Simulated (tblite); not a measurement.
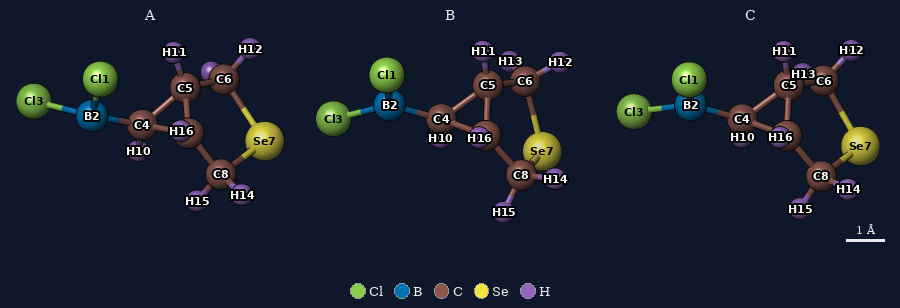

3 geometries from one relaxation of C₅H₇BCl₂Se, in shuffled order. The picture is a ball-and-stick view, seen at a tilt.

Computed with GFN2-xTB geometry optimisation, gas phase (tblite). 

Order the frames from highest to lowest energy.

Answer. A, C, B. They are steps 0, 33, 70, at +29.2 kcal/mol, +1.80 kcal/mol relative to the last. Over 70 geometry steps the energy falls by 29.2 kcal/mol. The atom that moves furthest after the best rigid fit is the Se atom (0.83 Å). By element the largest moves are Se 0.83 Å, H 0.58 Å, Cl 0.46 Å, B 0.35 Å, C 0.18 Å. Near-neighbour distances that change, for instance: B–Cl 1.870 → 1.720 Å, B–Cl 1.843 → 1.728 Å, C–C 1.436 → 1.481 Å, C–C 1.458 → 1.502 Å. Among the angles between lasting bonds that change: C–C–C 126.3° → 117.6°, C–C–H 121.8° → 113.7°, B–C–C 112.8° → 120.9°. Groups turn about C–Se by about 40°, C–C by about 35°, C–Se by about 25°. The run took 2 s on 1 thread of Intel(R) Xeon(R) Processor @ 2.50GHz, on a shared host.
